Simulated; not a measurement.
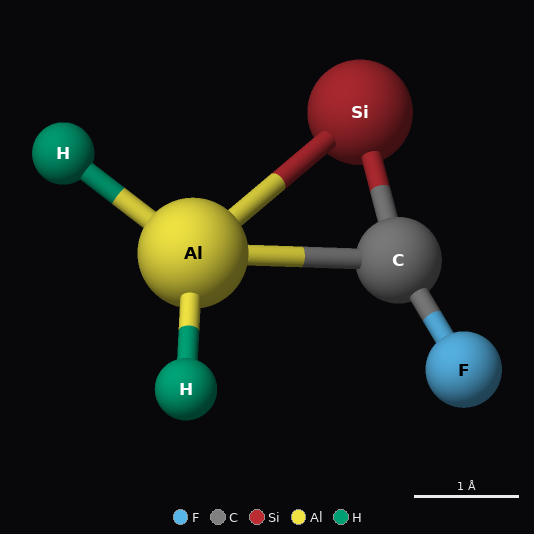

The computed structure is the end point of a PBE0-D4/def2-TZVP optimisation. No frequency run is at hand to confirm it as a minimum.

> What is the molecular formula?

CH₂AlFSi, 6 atoms: 1 carbon, 2 hydrogen, 1 aluminium, 1 fluorine and 1 silicon.

> Give the symmetry (Schoenflies symbol).

Cs.

> Count the bonded pairs by element.

2 Al–H, 1 C–F, 1 C–Si, 1 Al–Si, 1 C–Al. Sticks follow a distance rule.

The parts below concern this one geometry. Atoms keep their numbers from picture to picture.

**Electronic properties**

No frequency run is at hand to confirm it as a minimum. Method: RKS PBE0-D4/def2-TZVPP.

> Estimate the HOMO energy (Kohn–Sham orbital).

−7.10 eV.

> Give the HOMO–LUMO gap at this level.

5.01 eV.

**Charges**

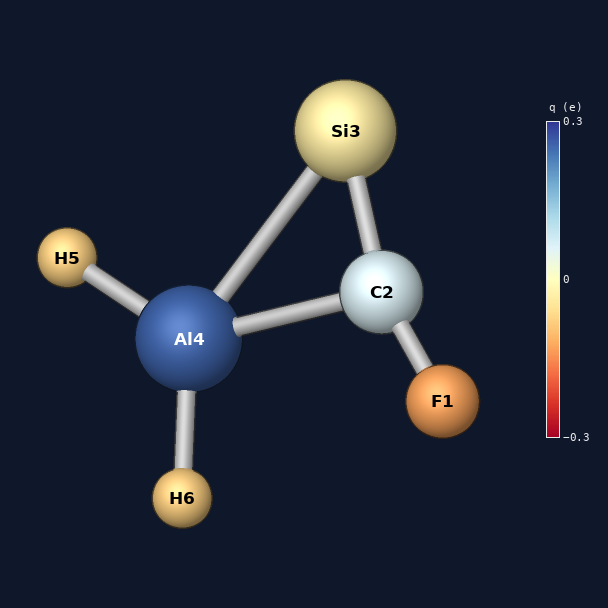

Atoms are coloured by their Mulliken charges. No frequency run is at hand to confirm it as a minimum. Properties computed with RKS PBE0-D4/def2-TZVP.

> Which atom carries the highest charge (most positive or least negative)?

Al4 (0.25 e).

> And the lowest?

F1 (−0.13 e).

Give the Mulliken charges atom by atom.

```
atom  value (e)
  F1      −0.13
  C2       0.06
 Si3      −0.03
 Al4       0.25
  H5      −0.08
  H6      −0.08
```

**Dipole moment**

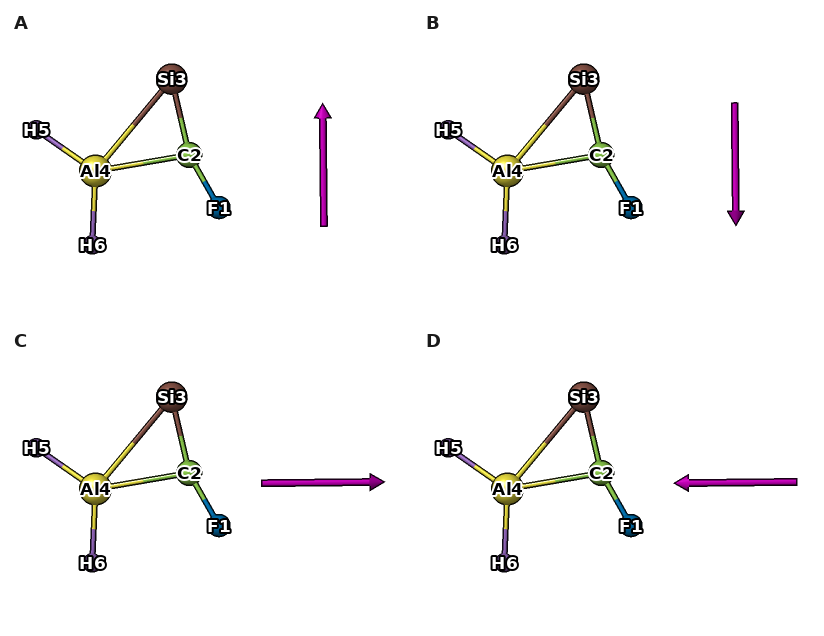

The same molecule four times, each with an arrow. No frequency run is at hand to confirm it as a minimum. Level of theory: RKS PBE0-D4/def2-TZVP.

> Which arrow points along the dipole moment, from the negative to the positive end?

A. The dipole moment is 0.83 D; it points from the side of H6 to the side of Si3 (the outermost atoms at the two ends).

Mulliken values depend strongly on the basis set and can even reverse the polarity of a bond.

Wall-clock times with 6 atoms in the input: PBE0-D4/def2-TZVPP, 2.6 s; PBE0-D4/def2-TZVP, 23 s. They ran on 2 threads of Arm Neoverse V1. Launch command: `dft run in.yaml --threads 2 --pin off --events-out ev --progress --plain --max-ram 4352MiB`. This isn't a like-for-like benchmark. The hosts were shared, so the times are rough. The program was a development build.
